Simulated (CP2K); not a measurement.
**CH3NTe (SMILES [H]/N=C/[TeH]): PM6**

Aim: the energy difference between two shapes of CH3NTe at PM6, from 2 runs. 

Program for the calculation: CP2K 2026.2.

2 further runs of the same task are left out: 1 that didn't finish, 1 set aside as unsound or not needed.

**1. The molecule**

CH3NTe has 6 atoms, charge 0, and is taken as a singlet. As SMILES, `[H]/N=C/[TeH]`. The shape comes from GFN2-xTB, which is rough for such elements, and wasn't checked as a minimum. This is one conformer, not always the lowest.

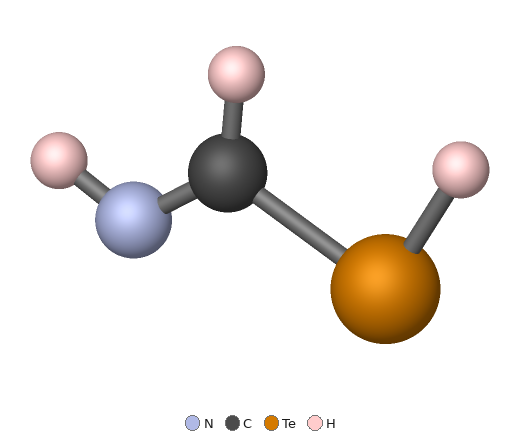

Viewed from a chosen angle; nitrogen light blue, carbon dark grey, tellurium orange, hydrogen pink.

**2. Energy and gradient at PM6**

qs.inp

```
&GLOBAL
  PROJECT_NAME qs
  RUN_TYPE ENERGY_FORCE
  PRINT_LEVEL MEDIUM
&END GLOBAL

&FORCE_EVAL
  METHOD Quickstep
  &DFT
    &QS
      METHOD PM6
      EPS_DEFAULT 1.0E-10
      &SE
        &COULOMB
          CUTOFF [angstrom] 50
          RC_RANGE [angstrom] 0
        &END COULOMB
        &EXCHANGE
          CUTOFF [angstrom] 50
          RC_RANGE [angstrom] 0
        &END EXCHANGE
      &END SE
    &END QS
    ! isolated system
    &POISSON
      PERIODIC NONE
      POISSON_SOLVER ANALYTIC
    &END POISSON
    ! self-consistent field
    &SCF
      SCF_GUESS ATOMIC
      EPS_SCF 1.0E-06
      MAX_SCF 40
      &OT
        MINIMIZER DIIS
        PRECONDITIONER FULL_ALL
      &END OT
      &OUTER_SCF
        EPS_SCF 1.0E-06
        MAX_SCF 8
      &END OUTER_SCF
    &END SCF
    &PRINT
      &MOMENTS
        PERIODIC F
        REFERENCE COM
        MAX_MOMENT 1
      &END MOMENTS
      &MO_CUBES
        NLUMO 1
        NHOMO -1
        WRITE_CUBE F
      &END MO_CUBES
      &HIRSHFELD OFF
      &END HIRSHFELD
    &END PRINT
  &END DFT
  &SUBSYS
    ! vacuum box
    &CELL
      ABC 13.2 10.9 13.5
      PERIODIC NONE
    &END CELL
    &COORD
      N      5.129625     5.540360     5.995195
      C      6.275075     5.382250     6.475305
      Te     6.615835     5.915990     8.478675
      H      5.007245     5.272070     5.021325
      H      7.141395     4.984010     5.943555
      H      8.192755     5.457250     8.364095
    &END COORD
  &END SUBSYS
  &PRINT
    &FORCES ON
    &END FORCES
  &END PRINT
&END FORCE_EVAL
```

The run is started by

```
$ OMP_NUM_THREADS=1 cp2k.psmp -i qs.inp -o qs.out
```

The log of the run, cut to the lines that bear on the results:

```text
CP2K| version string:                                       CP2K version 2026.2
[...]
 GLOBAL| Method name                                                        CP2K
[...]
 GLOBAL| Run type                                                   ENERGY_FORCE
[...]
                             - Atoms:                                          6
[...]
                             - Spherical basis functions:                     15
[...]
 Number of electrons:                                                         18
[...]
     1 OT DIIS     0.15E+00    0.0     0.49228880       -20.1451125889 -2.01E+01
[...]
     7 OT DIIS     0.15E+00    0.0     0.00000039       -23.6642612107 -3.89E-11
  *** SCF run converged in     7 steps ***
  Core-core repulsion energy [eV]:                            747.06467597195626
  Core Hamiltonian energy [eV]:                              -981.79402675714846
  Two-electron integral energy [eV]:                         -818.41588940292866
  Electronic energy [eV]:                                   -1391.00197145861262
  Total energy [eV]:                                         -643.93729548665647
  Atomic reference energy [eV]:                               645.65064895514206
  Heat of formation [kcal/mol]:                                39.51087274340212
[...]
 SE_DIPOLE| Moment [Debye]         -3.65798669       1.36583222       1.24404333
 SE_DIPOLE| Derivative [a.u.]       0.00000000       0.00000000       0.00000000
 *** WARNING in qs_scf_post_se.F:140 :: Printing of MO cube files not ***
 *** implemented for Semi-Empirical method.                           ***
 ENERGY| Total FORCE_EVAL ( QS ) energy [hartree]            -23.664261210722948
 FORCES| Atomic forces [hartree/bohr]
 FORCES|   Atom     x               y               z               |f|
 FORCES|      1 -4.84799383E-02  4.98241983E-03 -2.62220320E-02   5.53418818E-02
 FORCES|      2  4.17344320E-02 -1.96285403E-03  2.97798768E-02   5.13074719E-02
 FORCES|      3 -1.88396178E-02  7.25344566E-03  7.15943796E-03   2.14196458E-02
 FORCES|      4 -6.72355405E-03  1.39591688E-04 -5.02716345E-03   8.39631093E-03
 FORCES|      5  8.03480932E-03 -4.77608641E-03 -8.50993755E-03   1.26407357E-02
 FORCES|      6  2.42738689E-02 -5.63651674E-03  2.81981821E-03   2.50787241E-02
 FORCES| Sum    -2.22044605E-16 -5.89805982E-17  0.00000000E+00
 FORCES| Total atomic force                                       2.29744461E-16
[...]
```

Run time: 1.3 s. Hardware: 1 thread of Intel Xeon 6975P-C (Granite Rapids), shared host; peak memory 0.18 GiB.

**3. The distorted shape**

run.inp

```
&global
  project_name run
  run_type ENERGY_FORCE
  print_level MEDIUM
&end global
&force_eval
  method QUICKSTEP
  &dft
    ! Quickstep
    &qs
      method PM6
      eps_default 1.0E-10
      &se
        &coulomb
          cutoff [angstrom] 50
          rc_range [angstrom] 0
        &end coulomb
        &exchange
          cutoff [angstrom] 50
          rc_range [angstrom] 0
        &end exchange
      &end se
    &end qs
    ! no periodic images
    &poisson
      periodic NONE
      poisson_solver ANALYTIC
    &end poisson
    &scf
      scf_guess ATOMIC
      eps_scf 1.0E-06
      max_scf 40
      &ot
        minimizer DIIS
        preconditioner FULL_ALL
      &end ot
      &outer_scf
        eps_scf 1.0E-06
        max_scf 8
      &end outer_scf
    &end scf
    ! extra output
    &print
      &moments
        periodic F
        reference COM
        max_moment 1
      &end moments
      &mo_cubes
        nlumo 1
        nhomo -1
        write_cube F
      &end mo_cubes
      &hirshfeld OFF
      &end hirshfeld
    &end print
  &end dft
  &subsys
    ! box in angstrom
    &cell
      abc 13.2 10.8 13.5
      periodic NONE
    &end cell
    &coord
      N      5.118878     5.461609     5.930084
      C      6.295083     5.388537     6.499711
      Te     6.590651     5.807906     8.506422
      H      5.014695     5.245873     4.993578
      H      7.155418     4.992094     5.976869
      H      8.185305     5.461682     8.458554
    &end coord
  &end subsys
  ! extra output
  &print
    &forces ON
    &end forces
  &end print
&end force_eval
```

The run is started by

```
$ OMP_NUM_THREADS=1 cp2k.psmp run.inp > run.out
```

The log of the run, cut to the lines that bear on the results:

```text
CP2K| version string:                                       CP2K version 2026.2
[...]
 GLOBAL| Method name                                                        CP2K
[...]
 GLOBAL| Run type                                                   ENERGY_FORCE
[...]
                             - Atoms:                                          6
[...]
                             - Spherical basis functions:                     15
[...]
 Number of electrons:                                                         18
[...]
     1 OT DIIS     0.15E+00    0.0     0.48007122       -20.1653646348 -2.02E+01
[...]
     6 OT DIIS     0.15E+00    0.0     0.00000092       -23.6630601592 -4.56E-10
  *** SCF run converged in     6 steps ***
  Core-core repulsion energy [eV]:                            741.62908312313129
  Core Hamiltonian energy [eV]:                              -981.93400689570967
  Two-electron integral energy [eV]:                         -807.19937888129175
  Electronic energy [eV]:                                   -1385.53369633635566
  Total energy [eV]:                                         -643.90461321322425
  Atomic reference energy [eV]:                               645.65064895514206
  Heat of formation [kcal/mol]:                                40.26454393285237
[...]
 SE_DIPOLE| Moment [Debye]         -3.87643724       1.18236632       1.09749659
 SE_DIPOLE| Derivative [a.u.]       0.00000000       0.00000000       0.00000000
 *** WARNING in qs_scf_post_se.F:140 :: Printing of MO cube files not ***
 *** implemented for Semi-Empirical method.                           ***
 ENERGY| Total FORCE_EVAL ( QS ) energy [hartree]            -23.663060159247358
 FORCES| Atomic forces [hartree/bohr]
 FORCES|   Atom     x               y               z               |f|
 FORCES|      1  1.98783230E-02  1.33565406E-02  4.17167559E-02   4.81023141E-02
 FORCES|      2 -3.39988333E-02 -6.87037542E-03 -1.49867365E-02   3.77852484E-02
 FORCES|      3 -2.72341758E-02  9.79639176E-03  1.04439042E-02   3.07692177E-02
 FORCES|      4  8.12926133E-04 -8.90708806E-03 -2.63676384E-02   2.78433012E-02
 FORCES|      5  1.32772899E-02 -1.93935259E-03 -1.15663059E-02   1.77151615E-02
 FORCES|      6  2.72644701E-02 -5.43611633E-03  7.60020673E-04   2.78115142E-02
 FORCES| Sum    -1.66533454E-16 -7.28583860E-17  4.57966998E-16
 FORCES| Total atomic force                                       4.92722545E-16
[...]
```

Run time: 1.4 s. Hardware: 1 thread of Intel Xeon 6975P-C (Granite Rapids), shared host; peak memory 0.18 GiB.

**4. Results**

At PM6:

```
                                                  quantity          value
                                 first shape: total energy   -23.66426 Eh
                                first shape: dipole moment         4.10 D
    first shape: heat of formation at this unrelaxed shape  39.5 kcal/mol
                     first shape: largest force on an atom     2.846 eV/Å
                             distorted shape: total energy   -23.66306 Eh
                            distorted shape: dipole moment         4.20 D
distorted shape: heat of formation at this unrelaxed shape  40.3 kcal/mol
                 distorted shape: largest force on an atom     2.474 eV/Å
                    energy change with the atoms displaced       0.033 eV
```

What this shows: With the atoms displaced the energy rises by 0.03 eV (0.8 kcal/mol). The first shape isn't relaxed at this level, so the change isn't measured from a minimum. The largest force (first shape) is 2.85 eV/Å: the shape isn't a stationary point for this species at this level.
